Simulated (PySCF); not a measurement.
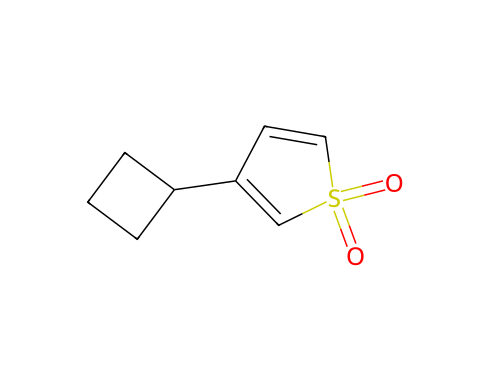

A structural formula.

Transcribe the drawing into SMILES.

Answer. O=S1(=O)C=CC(C2CCC2)=C1

What is the molecular formula?

Answer. C8H10O2S.

An optimisation with PBE0-D3(BJ)/def2-SVP gave a structure of which point group?

Answer. C1. Other conformers may differ.

More results for the same structure follow; atom numbers are the same in all pictures, views and colours differ. Computed geometry: PBE0-D3(BJ)/def2-SVP optimisation. No frequency run is at hand to confirm it as a minimum.

### Dipole moment

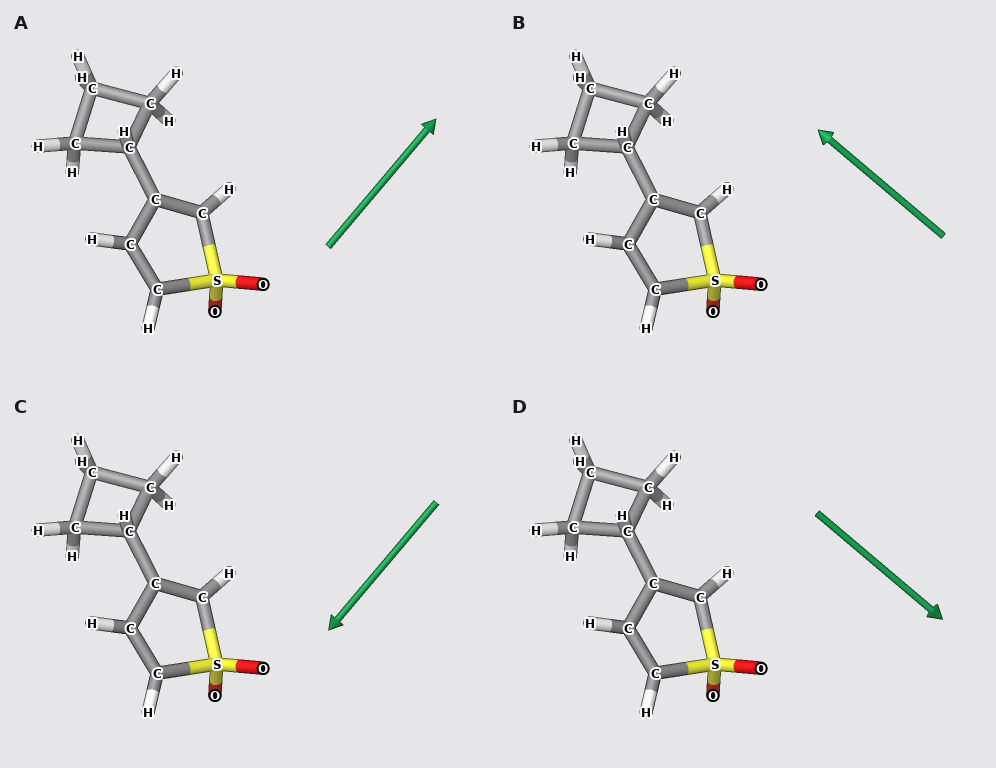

The same molecule four times, each with an arrow. No frequency run is at hand to confirm it as a minimum. Properties computed with PBE0/pcSseg-1 in water (IEF-PCM) (PySCF 2.14.0).

Which arrow points along the dipole moment, from the negative to the positive end?

Answer. B. The dipole moment is 7.62 D.

### Charges

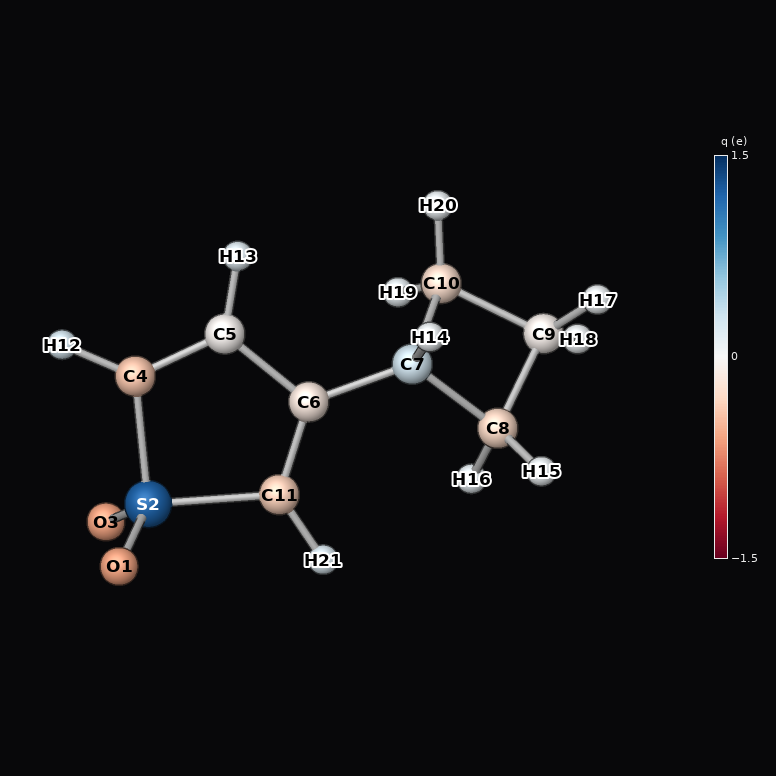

Atoms are coloured by their ESP-fitted charges. No frequency run is at hand to confirm it as a minimum. Level of theory: PBE0/pcSseg-1 in dichloromethane (IEF-PCM) (PySCF 2.14.0).

Which atom carries the highest charge (most positive or least negative)?

Answer. S2 (1.21 e).

And the lowest?

Answer. O1, O3 (−0.59 e).

Give the ESP-fitted charges atom by atom.

| atom | value (e) |
| --- | --- |
| O1 | −0.59 |
| S2 | 1.21 |
| O3 | −0.59 |
| C4 | −0.40 |
| C5 | −0.04 |
| C6 | −0.14 |
| C7 | 0.29 |
| C8 | −0.28 |
| C9 | −0.06 |
| C10 | −0.25 |
| C11 | −0.35 |
| H12 | 0.25 |
| H13 | 0.17 |
| H14 | 0.06 |
| H15 | 0.08 |
| H16 | 0.13 |
| H17 | 0.07 |
| H18 | 0.05 |
| H19 | 0.12 |
| H20 | 0.08 |
| H21 | 0.21 |

### NMR shielding

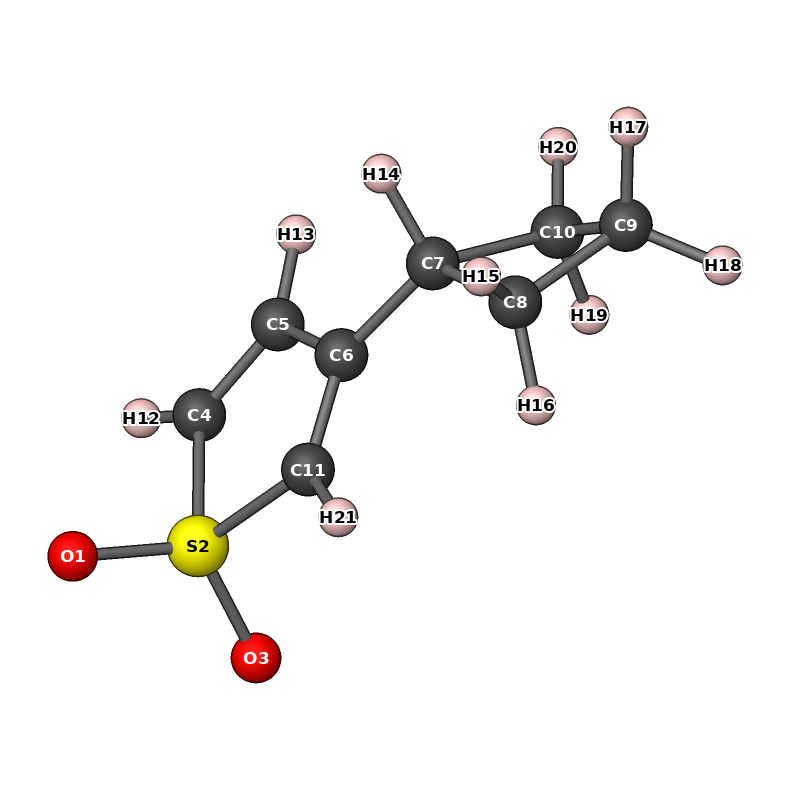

The questions are on isotropic NMR shieldings of the H atoms. No frequency run is at hand to confirm it as a minimum. Method: GIAO PBE0/pcSseg-1 NMR shielding, non-relativistic, IEF-PCM dichloromethane (PySCF 2.14.0).

Give the isotropic NMR shieldings of the H atoms atom by atom.

| atom | σ (ppm) |
| --- | --- |
| H12 | 24.41 |
| H13 | 24.46 |
| H14 | 28.07 |
| H15 | 29.16 |
| H16 | 29.15 |
| H17 | 29.20 |
| H18 | 29.52 |
| H19 | 29.46 |
| H20 | 29.02 |
| H21 | 24.97 |

### Quadrupole coupling

No frequency run is at hand to confirm it as a minimum. Electric field gradients from the ground-state density, PBE0/pcSseg-1 in dichloromethane (IEF-PCM) (PySCF 2.14.0), non-relativistic apart from any core potentials.

Give the largest field-gradient component, the quadrupole coupling constant and the asymmetry for 17O at O1 (Q = −25.6 mb), 33S at S2 (Q = −67.81 mb), 17O at O3 (Q = −25.6 mb), 2H at H12 (Q = 2.86 mb), 2H at H13 (Q = 2.86 mb), 2H at H14 (Q = 2.86 mb), 2H at H15 (Q = 2.86 mb).

```tsv
atom	V_zz (a.u.)	e²qQ/h (MHz)	η
O1	1.429	−8.60	0.15
S2	−0.050	0.790	0.76
O3	1.427	−8.58	0.15
H12	0.305	0.205	0.07
H13	0.297	0.199	0.05
H14	0.277	0.186	0.06
H15	0.293	0.197	0.00
```

Wall time of the runs with 21 atoms in the input: PBE0/pcSseg-1 NMR shielding (2 runs), 80 to 86 s each; PBE0-D3(BJ)/def2-SVP geometry optimisation, 7.9 min. They ran on one thread (processor not recorded). Each time covers all that its run computed.
